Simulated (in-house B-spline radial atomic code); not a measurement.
# Np¹²⁺: excited configurations

Wanted: excitation energies of Np¹²⁺ as differences of total energies (ΔSCF).

The numbers are computed with in-house B-spline radial atomic code version 1 (non-relativistic Hartree-Fock, average of configuration, point nucleus, basis-set limit), except any that are marked as measured or tabulated.

### Step 1. What is computed

- element: neptunium (Z = 93)
- charge: +12
- electrons: 81
- configuration: [Xe] 4f14 5d10 6s2 6p1
- Hamiltonian: non-relativistic
- nucleus: point

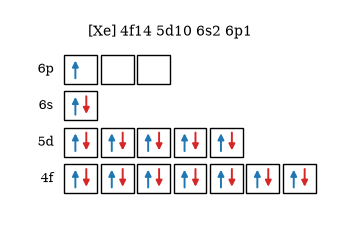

Occupation of the outer shells (arrows by Hund's rule).

The boxes draw the filling by Hund's rule, which heavy ions in jj coupling don't follow; these runs average over all states of the configuration.

Input settings:

```ini
Z = 93
electrons = 81.0
configuration = [Xe] 4f14 5d10 6s2 6p1
hamiltonian = nr
method = hf
spin_polarised = False
```

This reference run was done before. Its total energy is -26296.002767 hartree, and its levels are (the highest eight at most):

```csv
orbital,occupation,energy (eV),<r> (bohr)
4p,6,-1277.71,0.3580
4d,10,-1020.93,0.3538
4f,14,-663.83,0.3403
5s,2,-468.43,0.7324
5p,6,-410.42,0.7613
5d,10,-306.88,0.8281
6s,2,-196.41,1.423
6p,1,-178.57,1.502
```

### Step 2. [Kr] 4d9 4f14 5s2 5p6 5d10 5g1 6s2 7f1

Input settings:

```ini
Z = 93
electrons = 81.0
configuration = [Kr] 4d9 4f14 5s2 5p6 5d10 5g1 6s2 7f1
hamiltonian = nr
method = hf
spin_polarised = False
```

Results of the run (chosen fields of its result record, rounded):

```text
{
  "status": "converged",
  "iterations": 10,
  "energy [hartree]": {"total": -26258.5642079, "kinetic": 26258.5642151, "nuclear": -61624.6968223, "coulomb": 9534.0556968, "exact_exchange": -426.487297534},
  "orbitals [hartree, bohr; first row names the columns]": [
    ["name", "occ", "eps", "<r>"],
    ["1s", 2.0, -3810.1554, 0.016258],
    ["2s", 2.0, -676.25708, 0.067986],
    ["2p", 6.0, -654.05865, 0.057378],
    ["3s", 2.0, -180.31167, 0.16889],
    ["3p", 6.0, -169.437, 0.16029],
    ["3d", 10.0, -149.39328, 0.13912],
    ["4s", 2.0, -53.431633, 0.35732],
    ["4p", 6.0, -48.298163, 0.35669],
    ["4d", 9.0, -38.954336, 0.35383],
    ["4f", 14.0, -25.832558, 0.33716],
    ["5s", 2.0, -18.060851, 0.72346],
    ["5p", 6.0, -15.899332, 0.7504],
    ["5d", 10.0, -12.038088, 0.80913],
    ["5g", 1.0, -4.0459594, 1.5362],
    ["6s", 2.0, -7.5815679, 1.3878],
    ["7f", 1.0, -2.6361463, 3.2914]
  ],
  "sum_r [bohr^k]": {"-1": 662.6311, "1": 35.60694, "2": 36.19057},
  "energy_minus_base [hartree]": 37.4385594
}
```

Run time: 0.21 s. Hardware: 1 thread, shared host.

energy_minus_base is the energy less that of the reference run.

### Step 3. The excitation energies

| net move | configuration | energy above the reference (eV) | largest <r> (bohr) |
| --- | --- | --- | --- |
| 4d, 6p → 5g, 7f | [Kr] 4d9 4f14 5s2 5p6 5d10 5g1 6s2 7f1 | 1018.76 | 3.29 |

What this shows: The promotion costs 1018.76 eV. Koopmans' estimate of the ionisation threshold is 178.57 eV; 1 configuration exceeds it by over 2 % and could autoionise. These are averages over configurations, without correlation, not spectroscopic levels.
